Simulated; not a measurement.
# The Bi2Te3 quintuple layer monolayer between two gates

How does the Bi2Te3 quintuple layer monolayer take up charge from its gate?

Calculated with an electronic-structure code; plane-wave DFT, PBE-D3(BJ), built-in PAW, in the first sound run; inputs show where later runs differ.

### 1. The structure

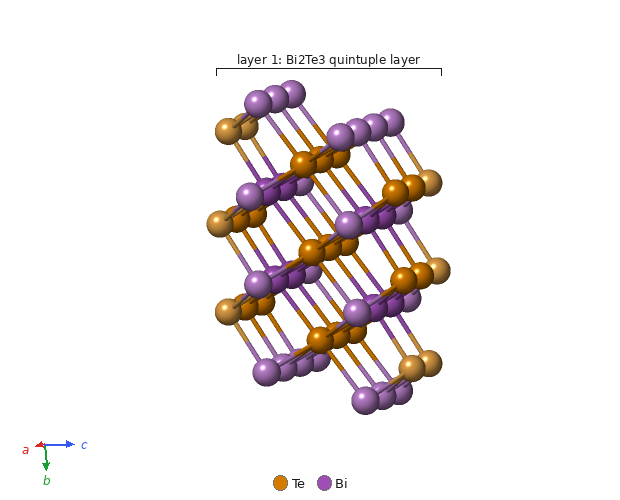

Start, viewed from the side, with the c axis across the page; tellurium orange, bismuth purple. 2×2×1 cells are drawn. Some periodic images of atoms are drawn too.

The cell holds 5 atoms: 3 Te and 2 Bi. Its edges and angles: a = 4.440 Å, b = 4.440 Å, c = 45.400 Å, α = 90.0°, β = 90.0°, γ = 120.0°. Vacuum lies along c.

### 2. Relaxing the slab

The starting cell is a guess, so the in-plane lattice and the atoms are relaxed first, with the slab cut off from its images along the normal.

The input, input.yaml:

```yaml
crystal:
  lattice:
    - [4.44, 0.0, 0.0]
    - [-2.22, 3.8451527928, 0.0]
    - [0.0, 0.0, 45.4000000022]
  atoms:
    - { symbol: Te, position: [0.3333333333, 0.6666666667, 0.4207048458] }
    - { symbol: Bi, position: [0.6666666667, 0.3333333333, 0.4570484581] }
    - { symbol: Te, position: [0.0, 0.0, 0.5] }
    - { symbol: Bi, position: [0.3333333333, 0.6666666667, 0.5429515419] }
    - { symbol: Te, position: [0.6666666667, 0.3333333333, 0.5792951542] }
  periodic: [true, true, false]
kpoints:
  mp_grid: { grid: [12, 12, 1] }
hamiltonian:
  xc: pbe
  dispersion: d3bj
scf:
  occupations: { method: fermi_dirac, width: 0.05 }
  convergence: { dr2_threshold: 1.0e-09 }
relax:
  f_tol: 0.004
  max_steps: 90
  cell: {}
output:
  write_potential: true
  write_density: true
  volumetric_format: npy
```

Started as:

```sh
$ dft run input.yaml --threads 4 --pin off --max-ram 16384MiB --backend cpu --events-out ev --progress --plain --runs-dir out
```

Numbers of over 12 decimals in the logs are rounded to 6 here.

What it wrote:

```text
Warning: relax.cell: scf.convergence.dr2_threshold = 1e-9 eV is looser than the 1.69010275792e-10 eV advised for a relaxation that steers and ends on the stress (1e-10 eV for each atom of the cell: 5, times the square of relax.cell.stress_2d_tol = 0.05 N/m over 17.2 Å (the atoms' height at the walk's start and 5 Å past either face), 2.907e-2 GPa, over a crystal's default 0.05). What an SCF threshold leaves in a stress goes as its square root, and in the free energy as the threshold itself, and one threshold admits the most on a small cell: [figures from the program's tests cut] Set scf.convergence.dr2_threshold to 1.69010275792e-10 eV or tighter. [rest of the remark cut]
Engine: dft, x86_64-unknown-linux-gnu
Pseudopotentials: kind: paw
Pseudopotential: Te, paw, valence charge 16, recommended cutoff 420 eV (normal), Te.paw
Pseudopotential: Bi, paw, valence charge 15, recommended cutoff 420 eV (normal), Bi.paw
Functional definition: PBE
  parameter kappa = 0.804
  parameter beta = 0.066725
  exchange = pbe_x(kappa = kappa, mu = beta*pi^2/3)
  correlation = pbe_c(beta = beta)
Crystal: 5 atoms, lattice volume = 775.091 Å³
Basis set: ecut = 420 eV, 15253 PW (Γ), exchange–correlation on 60×60×640 points (8 copies of the dense FFT grid, shifted against one another)
Bands: 47, of which v1, the nominal top of the filled ones, is band 39 counted from 1 (38 counted from 0)
Symmetry: 12 space group operations
Space group: P-3m1 (ITA 164), of the structure as read, at distance tolerance 9.2e-5 Å
k-points: 19 of 144
Non-local potential: Te, projectors of the file, l = 0: 2, l = 1: 2, l = 2: 2, l = 3: 2
Non-local potential: Bi, projectors of the file, l = 0: 2, l = 1: 2, l = 2: 2, l = 3: 2
PAW form: soft (Blöchl's): semilocal exchange-correlation on the pseudo side does not see the compensation charge
PAW one-centre angular grid: Te, 590 points (default); XC on 64 Gauss nodes
PAW one-centre angular grid: Bi, 590 points (default); XC on 64 Gauss nodes
Initial density: superposition of atomic densities (neutral atoms: chi_scale 0, normalization atom), corrected by the library's trained network
Initial wavefunctions: pseudopotential atomic-orbital guess
Functional: x = pbe(κ = 0.804, μ = 0.219515), c = pbe(β = 0.066725)
SCF iter   1: F=—  HF=-45735.836087 eV  |F-HF|=—  |Δ(HF+E_count)|=         —  Δρ=8.07e-4  dr2=6.33e-2  ethr=1.77e-3  ⟨swp⟩=20.0  Hψ=6012  notcnv=0  defer=3
preconditioner: auto → Resta (q_TF=auto, 1.861 Å⁻¹)  ε∞=1.7  [insulator: Δε(μ)=0.772 eV  Ē_g=8.364 eV  σ=0.050 eV  W_gap=1.00  n_scr=104 (ndim 8)  ℏωp=7.1 eV  f_vac=0.755  D(μ)=0.00/eV (n_scr^D=0)  ε∞_Penn≈1.7  vacuum switching on, ρ_ref=5.1e-3 e/Å³]
SCF iter   2: F=—  HF=-45735.855084 eV  |F-HF|=—  |Δ(HF+E_count)|=   1.90e-2  Δρ=1.51e-3  dr2=2.18e-1  ethr=8.11e-5  ⟨swp⟩=5.2  Hψ=2343  notcnv=0  defer=24
SCF iter   3: F=—  HF=-45735.832238 eV  |F-HF|=—  |Δ(HF+E_count)|=   2.28e-2  Δρ=2.09e-4  dr2=4.49e-4  ethr=8.11e-5  ⟨swp⟩=3.6  Hψ=1271  notcnv=0  defer=24
SCF iter   4: F=—  HF=-45735.833057 eV  |F-HF|=—  |Δ(HF+E_count)|=   8.19e-4  Δρ=1.02e-4  dr2=9.46e-5  ethr=5.76e-7  ⟨swp⟩=3.7  Hψ=1985  notcnv=0  defer=24
SCF iter   5: F=—  HF=-45735.833204 eV  |F-HF|=—  |Δ(HF+E_count)|=   1.47e-4  Δρ=4.18e-5  dr2=1.12e-5  ethr=1.21e-7  ⟨swp⟩=2.8  Hψ=1544  notcnv=0  defer=24
SCF iter   6: F=—  HF=-45735.833247 eV  |F-HF|=—  |Δ(HF+E_count)|=   4.31e-5  Δρ=8.56e-6  dr2=1.16e-6  ethr=1.44e-8  ⟨swp⟩=3.0  Hψ=1730  notcnv=0  defer=24
SCF iter   7: F=—  HF=-45735.833395 eV  |F-HF|=—  |Δ(HF+E_count)|=   1.48e-4  Δρ=2.51e-6  dr2=7.33e-8  ethr=1.48e-9  ⟨swp⟩=3.4  Hψ=1995  notcnv=0  defer=24
SCF iter   8: F=—  HF=-45735.833395 eV  |F-HF|=—  |Δ(HF+E_count)|=   1.36e-7  Δρ=7.85e-7  dr2=6.23e-9  ethr=9.40e-11  ⟨swp⟩=2.9  Hψ=1767  notcnv=0  defer=24
SCF iter   9: F=-45735.833395 eV  HF=-45735.833395 eV  |F-HF|=1.78e-9  |Δ(HF+E_count)|=   1.50e-8  Δρ=2.03e-7  dr2=4.07e-10  ethr=1.28e-12  ⟨swp⟩=13.0  Hψ=7330  notcnv=0
SCF 1 converged in 9 iterations: F = -45735.833395 eV  dr2 = 4.07e-10
  greatest PAW one-centre occupation: 0.998 electrons in one spin orbital (limit 2), on the Te atom at site 4 (counted from 0), in its partial waves of l = 2
relax step   1: F+E_penalty+E_count = -45735.83339470 eV  Δ(F+E_penalty+E_count) = +0.000e0 eV  max|allowed force component| = 2.955e-1 eV/Å  Δτ_max = 0.0000 Å  P = -0.192 N/m  Ω = 775.091 Å³  fix = [c, alpha, beta]  reactions: c +0.000 N/m  (9 SCF iters, accepted)
Crystal: 5 atoms, lattice volume = 762.653 Å³
Basis set: ecut = 420 eV, 15037 PW (Γ), exchange–correlation on 60×60×640 points (8 copies of the dense FFT grid, shifted against one another)
Initial density: handed on by an earlier stage of this run
Initial wavefunctions: those handed on with the density
iter 1 solved again at ethr=3.57e-5 eV; its pass at ethr=3.10e-3 eV (dr2=2.79e-2 eV) is discarded
SCF iter   1: F=—  HF=-45735.871271 eV  |F-HF|=—  |Δ(HF+E_count)|=         —  Δρ=2.23e-3  dr2=2.79e-2  ethr=3.57e-5  ⟨swp⟩=3.5  Hψ=6273  notcnv=0  defer=1
preconditioner: auto → Resta (q_TF=auto, 1.866 Å⁻¹)  ε∞=1.8  [insulator: Δε(μ)=1.019 eV  Ē_g=8.215 eV  σ=0.050 eV  W_gap=1.00  n_scr=104 (ndim 8)  ℏωp=7.1 eV  f_vac=0.746  D(μ)=0.00/eV (n_scr^D=0)  ε∞_Penn≈1.8  vacuum switching on, ρ_ref=4.9e-3 e/Å³]
SCF iter   2: F=—  HF=-45735.869981 eV  |F-HF|=—  |Δ(HF+E_count)|=   1.29e-3  Δρ=1.21e-3  dr2=1.35e-2  ethr=3.57e-5  ⟨swp⟩=2.8  Hψ=1473  notcnv=0
SCF iter   3: F=—  HF=-45735.874148 eV  |F-HF|=—  |Δ(HF+E_count)|=   4.17e-3  Δρ=7.29e-4  dr2=4.26e-2  ethr=1.73e-5  ⟨swp⟩=3.5  Hψ=1670  notcnv=0  defer=1  recentre
SCF iter   4: F=—  HF=-45735.870271 eV  |F-HF|=—  |Δ(HF+E_count)|=   3.88e-3  Δρ=2.25e-4  dr2=4.91e-4  ethr=1.73e-5  ⟨swp⟩=2.4  Hψ=1218  notcnv=0
SCF iter   5: F=—  HF=-45735.870374 eV  |F-HF|=—  |Δ(HF+E_count)|=   1.02e-4  Δρ=7.51e-5  dr2=3.51e-5  ethr=6.30e-7  ⟨swp⟩=2.8  Hψ=1574  notcnv=0
SCF iter   6: F=—  HF=-45735.870408 eV  |F-HF|=—  |Δ(HF+E_count)|=   3.50e-5  Δρ=1.56e-5  dr2=1.63e-6  ethr=4.50e-8  ⟨swp⟩=2.8  Hψ=1756  notcnv=0
SCF iter   7: F=—  HF=-45735.870563 eV  |F-HF|=—  |Δ(HF+E_count)|=   1.55e-4  Δρ=5.75e-6  dr2=1.38e-7  ethr=2.09e-9  ⟨swp⟩=3.6  Hψ=2017  notcnv=0
SCF iter   8: F=—  HF=-45735.870563 eV  |F-HF|=—  |Δ(HF+E_count)|=   2.07e-7  Δρ=8.63e-7  dr2=5.71e-9  ethr=1.77e-10  ⟨swp⟩=2.7  Hψ=1640  notcnv=0
SCF iter   9: F=-45735.870563 eV  HF=-45735.870563 eV  |F-HF|=8.15e-10  |Δ(HF+E_count)|=   8.07e-9  Δρ=1.91e-7  dr2=2.31e-10  ethr=1.28e-12  ⟨swp⟩=12.8  Hψ=6965  notcnv=0
SCF 2 converged in 9 iterations: F = -45735.870563 eV  dr2 = 2.31e-10
[...]
SCF iter   4: F=—  HF=-45735.886201 eV  |F-HF|=—  |Δ(HF+E_count)|=   1.94e-5  Δρ=5.81e-5  dr2=3.52e-5  ethr=5.16e-7  ⟨swp⟩=2.0  Hψ=1065  notcnv=0
SCF iter   5: F=—  HF=-45735.886245 eV  |F-HF|=—  |Δ(HF+E_count)|=   4.37e-5  Δρ=1.24e-5  dr2=1.11e-6  ethr=4.51e-8  ⟨swp⟩=2.3  Hψ=1271  notcnv=0
SCF iter   6: F=—  HF=-45735.886396 eV  |F-HF|=—  |Δ(HF+E_count)|=   1.51e-4  Δρ=2.35e-6  dr2=3.19e-8  ethr=1.43e-9  ⟨swp⟩=3.2  Hψ=1756  notcnv=0
SCF iter   7: F=—  HF=-45735.886396 eV  |F-HF|=—  |Δ(HF+E_count)|=   3.60e-8  Δρ=6.36e-7  dr2=3.49e-9  ethr=4.09e-11  ⟨swp⟩=3.3  Hψ=1931  notcnv=0
SCF iter   8: F=-45735.886396 eV  HF=-45735.886396 eV  |F-HF|=2.69e-10  |Δ(HF+E_count)|=   4.10e-9  Δρ=1.75e-7  dr2=2.61e-10  ethr=1.28e-12  ⟨swp⟩=11.8  Hψ=6742  notcnv=0
SCF 3 converged in 8 iterations: F = -45735.886396 eV  dr2 = 2.61e-10
relax step   3: F+E_penalty+E_count = -45735.88639584 eV  Δ(F+E_penalty+E_count) = -1.583e-2 eV  max|allowed force component| = 4.438e-2 eV/Å  Δτ_max = 0.0275 Å  P = -0.583 N/m  Ω = 755.479 Å³  energy of the carried Pulay correction = +7.677e-4 eV  fix = [c, alpha, beta]  reactions: c -0.000 N/m  (8 SCF iters, accepted)
[...]
relax step   4: F+E_penalty+E_count = -45735.89040007 eV  Δ(F+E_penalty+E_count) = -4.004e-3 eV  max|allowed force component| = 1.289e-2 eV/Å  Δτ_max = 0.0111 Å  P = -0.019 N/m  Ω = 746.436 Å³  energy of the carried Pulay correction = +1.128e-3 eV  fix = [c, alpha, beta]  reactions: c -0.000 N/m  (8 SCF iters, accepted)
[...]
relax step   5: F+E_penalty+E_count = -45735.89053849 eV  Δ(F+E_penalty+E_count) = -1.384e-4 eV  max|allowed force component| = 2.003e-3 eV/Å  Δτ_max = 0.0064 Å  P = +0.003 N/m  Ω = 745.225 Å³  energy of the carried Pulay correction = +1.177e-3 eV  fix = [c, alpha, beta]  reactions: c +0.000 N/m  (7 SCF iters, accepted)
Initial wavefunctions: pseudopotential atomic-orbital guess (no wavefunctions were taken with the density)
iter 1 solved again at ethr=2.38e-6 eV; its pass at ethr=3.10e-3 eV (dr2=1.86e-3 eV) is discarded
SCF iter   1: F=—  HF=-45735.889189 eV  |F-HF|=—  |Δ(HF+E_count)|=         —  Δρ=2.19e-5  dr2=6.44e-7  ethr=2.38e-6  ⟨swp⟩=5.0  Hψ=8623  notcnv=0
eigensolver tolerance schedule: the retry pair's looser diagonalisation over-reported the residual by 2881.95 of it (diagonalisation noise at an unbounded share of the residual, at the tolerance the schedule requests for it); recorded, not acted on — ethr = c·dr2/N_el stays at c = 1.0e-1
preconditioner: auto → Resta (q_TF=auto, 1.873 Å⁻¹)  ε∞=1.7  [insulator: Δε(μ)=1.069 eV  Ē_g=8.315 eV  σ=0.050 eV  W_gap=1.00  n_scr=104 (ndim 8)  ℏωp=7.2 eV  f_vac=0.747  D(μ)=0.00/eV (n_scr^D=0)  ε∞_Penn≈1.7  vacuum switching on, ρ_ref=5.0e-3 e/Å³]
SCF iter   2: F=—  HF=-45735.889374 eV  |F-HF|=—  |Δ(HF+E_count)|=   1.85e-4  Δρ=1.01e-5  dr2=1.31e-7  ethr=8.26e-10  ⟨swp⟩=5.5  Hψ=3045  notcnv=0
SCF iter   3: F=—  HF=-45735.889375 eV  |F-HF|=—  |Δ(HF+E_count)|=   2.27e-7  Δρ=2.25e-6  dr2=2.18e-8  ethr=1.69e-10  ⟨swp⟩=3.4  Hψ=1836  notcnv=0
SCF iter   4: F=—  HF=-45735.889375 eV  |F-HF|=—  |Δ(HF+E_count)|=   6.96e-9  Δρ=6.96e-7  dr2=1.03e-8  ethr=2.80e-11  ⟨swp⟩=3.7  Hψ=1786  notcnv=0
SCF iter   5: F=—  HF=-45735.889375 eV  |F-HF|=—  |Δ(HF+E_count)|=   1.22e-9  Δρ=4.70e-7  dr2=1.51e-8  ethr=1.32e-11  ⟨swp⟩=2.4  Hψ=1117  notcnv=0
SCF iter   6: F=—  HF=-45735.889375 eV  |F-HF|=—  |Δ(HF+E_count)|=   1.03e-9  Δρ=2.12e-7  dr2=2.17e-9  ethr=1.32e-11  ⟨swp⟩=1.5  Hψ=961  notcnv=0
SCF iter   7: F=-45735.889375 eV  HF=-45735.889375 eV  |F-HF|=2.11e-10  |Δ(HF+E_count)|=  3.20e-10  Δρ=5.49e-8  dr2=6.49e-11  ethr=1.28e-12  ⟨swp⟩=16.6  Hψ=6878  notcnv=0
SCF 6 converged in 7 iterations: F = -45735.889375 eV  dr2 = 6.49e-11
  greatest PAW one-centre occupation: 0.998 electrons in one spin orbital (limit 2), on the Te atom at site 2 (counted from 0), in its partial waves of l = 2
relax step   6: F+E_penalty+E_count = -45735.88937457 eV  Δ(F+E_penalty+E_count) = +1.164e-3 eV  max|allowed force component| = 2.100e-3 eV/Å  Δτ_max = 0.0000 Å  P = +0.002 N/m  Ω = 745.225 Å³  fix = [c, alpha, beta]  reactions: c +0.000 N/m  stress off target by 2.39e-3 N/m on what of the cell is left free  SCF on the basis re-selected at this cell (its energy is not comparable with the rows above)  (7 SCF iters)
basis re-selected at this cell: Δ(F+E_penalty+E_count) = +1.164e-3 eV, ΔP = -0.001 N/m vs the last step (what re-selecting the basis moved, of the pressure what is left beyond the Pulay correction that the steps carried, after the strain that the cell walked since its last selection, with what the two solves' SCF thresholds leave and, on support functions, any second-order correction that the steps lacked; it is no m [...]
WARN: The output density's exchange-correlation potential varies sharply where the density is thin. Do not read a vacuum level from v_tot or v_xc, or from such a field of the output density. On a cell that repeats whose density bears no net charge and no dipole along the vacuum's axis use v_es (v_loc + v_h of the components); under efield.dipole_correction with no amplitude use v_es + v_field, which holds any externa [...]
SCF converged after 7 iterations
Free energy (F): -45735.889375 eV
Harris-Foulkes:  -45735.889375 eV  (|F-HF|=2.11e-10)
Internal energy: -45735.889372 eV  (E = F + TS)
E sigma→0 (E₀):  -45735.889373 eV
Entropy (-TS):   -0.000002 eV (-0.000 meV/atom)
Fermi energy:    -4.774380 eV
--- Per-component energies (eV) ---
  E_band       = -2087.039285
  E_kinetic    = 1143.718368
  E_local      = -280161.992555  (includes V_loc(G=0)·N_el)
  E_nonlocal   = 192.042732
  E_hartree    = 139526.100972
  E_xc         = -675.987639
  E_vxc        = -601.127194  (∫ρ·V_xc dr)
  E_paw        = -35312.705442  (= ΣΔE_a)
  E_vpaw       = -1711.883058  (= ΣTr[D̂ρ^β])
  E_aug_tail   = -0.001417  (compensation charges beyond the density's cutoff)
  E_ewald      = 129554.717730
  E_disp       = -1.782122  (pairwise vdW)
  E_smearing   = -0.000002  (= −TS)
  E_closure    = -0.000000  (closes the sum)
  Σ components = -45735.889375   (vs F -45735.889375, Δ=0.00e0)
--- Forces (eV/Å), atoms counted from 1 ---
  atom   1  Te    -0.00000000    -0.00000000    -0.00209957
  atom   2  Bi     0.00000000     0.00000000     0.00094045
  atom   3  Te     0.00000000     0.00000000     0.00000000
  atom   4  Bi    -0.00000000    -0.00000000    -0.00094045
  atom   5  Te     0.00000000     0.00000000     0.00209957
  max |Σ_I F_I| component: 9.25e-18 eV/Å
--- 2D stress c σ (N/m, compression-positive) ---
        0.002386       0.000000       0.000000
        0.000000       0.002386       0.000000
        0.000000       0.000000       0.000000
  P = ½ c Tr σ = 0.0024 N/m
--- Band table (eV; the first three rows and the last of 19) ---
  k-point 0: bands = [... 35 lower, -6.1967, -5.8194, -5.6664, -5.6664, -4.3237, -3.7679, -3.7679, -2.9409, ... 4 higher]
  k-point 1: bands = [... 35 lower, -6.2495, -5.7494, -5.6281, -5.3976, -4.0998, -3.6738, -3.6568, -2.9672, ... 4 higher]
  k-point 2: bands = [... 35 lower, -6.5450, -5.7521, -5.6236, -5.4184, -3.8809, -3.4194, -3.3370, -2.5749, ... 4 higher]
  k-point 18: bands = [... 35 lower, -7.6760, -6.5466, -5.8307, -5.8307, -3.4650, -2.7946, -2.7946, -1.5100, ... 4 higher]
  the weakly bound empty levels are not read free of the cell's end (no_gap_told)
--- Relaxed structure (5 steps of the walk, 5 accepted, 1 SCFs on fresh bases) ---
  F+E_penalty+E_count = -45735.88937457 eV   max|allowed force component| = 2.100e-3 eV/Å   (the final SCF, on the basis selected at the relaxed cell)
  cell:  # Å, volume = 745.2253 Å³
    - [4.353620, 0.0, 0]
    - [-2.176810, 3.770346, 0]
    - [0, 0, 45.4000000022]
  atoms:
    - { symbol: Te, position: [0.333333, 0.666667, 0.416646] }
    - { symbol: Bi, position: [0.666667, 0.333333, 0.454921] }
    - { symbol: Te, position: [0, 0, 0.500000] }
    - { symbol: Bi, position: [0.333333, 0.666667, 0.545079] }
    - { symbol: Te, position: [0.666667, 0.333333, 0.583354] }
```

The job ended after 43 s (4 threads of Intel Xeon Platinum 8488C (Sapphire Rapids), shared host; peak memory 1.6 GiB).

The steps of the relaxation:

```tsv
step	energy less that of the first step (eV)	largest force component (eV/Å)	volume (Å³)
1	0.0000	0.2955	775.09
2	-0.0372	0.2159	762.65
3	-0.0530	0.0444	755.48
4	-0.0570	0.0129	746.44
5	-0.0571	0.0020	745.23
6*	-0.0560	0.0021	745.23
```

Relaxation steps marked * repeat the geometry before them on a plane-wave basis chosen anew for their cell, so energy and pressure can jump there.

Forces are held to the 12 operations that the run works with; a distortion that breaks them can't arise in this run.

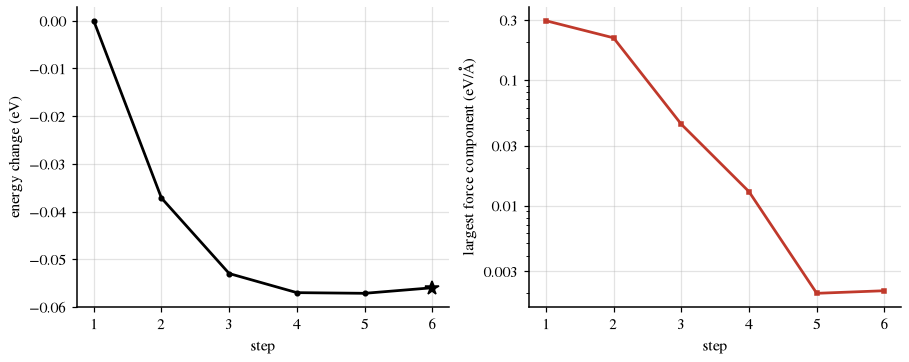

Energy and largest force along the relaxation. Stars mark steps on a basis chosen anew.

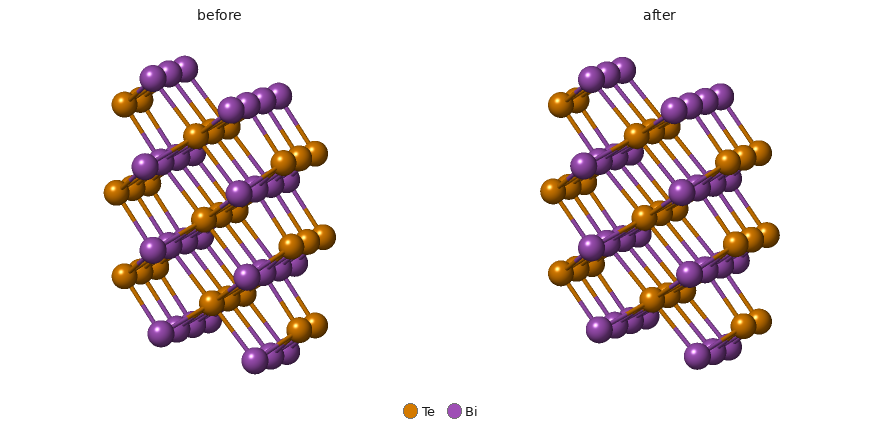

Before and after, at one scale.

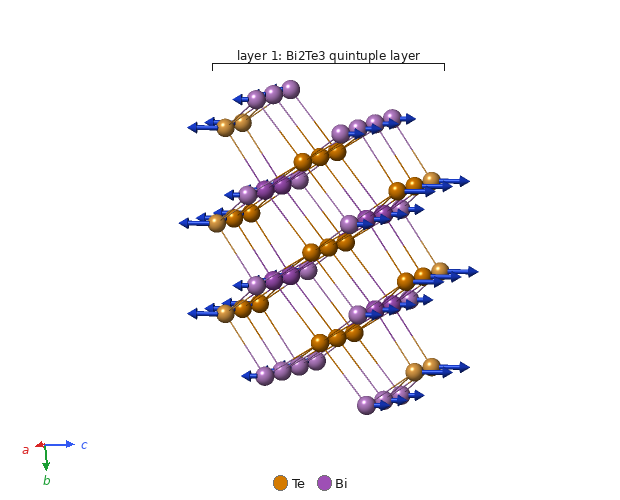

Displacements in the relaxation, exaggerated, measured against the changing cell; the longest in the cell stands for 0.18 Å. 2×2×1 cells are drawn. Some periodic images of atoms are drawn too.

```tsv
cell as run	before	after	change
a (Å)	4.440	4.354	-1.9 %
b (Å)	4.440	4.354	-1.9 %
```

The atoms that moved most (Å, along periodic axes as changes of fractional coordinates times the final cell, across vacuum about the mean position):

```tsv
atom	dx	dy	dz	length
Te1	0.000	0.000	-0.184	0.184
Te5	0.000	0.000	0.184	0.184
Bi2	0.000	0.000	-0.097	0.097
Bi4	0.000	0.000	0.097	0.097
```

Final coordinates:

```cif
data_structure
_symmetry_space_group_name_H-M 'P 1'
_symmetry_Int_Tables_number 1
_cell_length_a 4.3536
_cell_length_b 4.3536
_cell_length_c 45.4000
_cell_angle_alpha 90.000
_cell_angle_beta 90.000
_cell_angle_gamma 120.000
_cell_volume 745.23
loop_
_atom_site_label
_atom_site_type_symbol
_atom_site_fract_x
_atom_site_fract_y
_atom_site_fract_z
_atom_site_occupancy
Te1 Te 0.33333 0.66667 0.41665 1
Bi2 Bi 0.66667 0.33333 0.45492 1
Te3 Te 0.00000 0.00000 0.50000 1
Bi4 Bi 0.33333 0.66667 0.54508 1
Te5 Te 0.66667 0.33333 0.58335 1
```

The lattice constant a goes from 4.440 to 4.354 Å.

[end of part 1 of 4]

[Logs are printed without paths, hosts, clocks, repeated set-up lines and the standing remarks that a program may print on its own settings, such as how far it seeks lower states.]

[Hosts, paths, dates, database ids (printed as entryN), source tags and the programs' standing remarks are cut or masked in the printed files.]

[Maps of the electrostatic potential energy from the program leave out the sawtooth potential of an applied field or a dipole correction, so their vacuum need not be flat; planar profiles and work functions include it.]
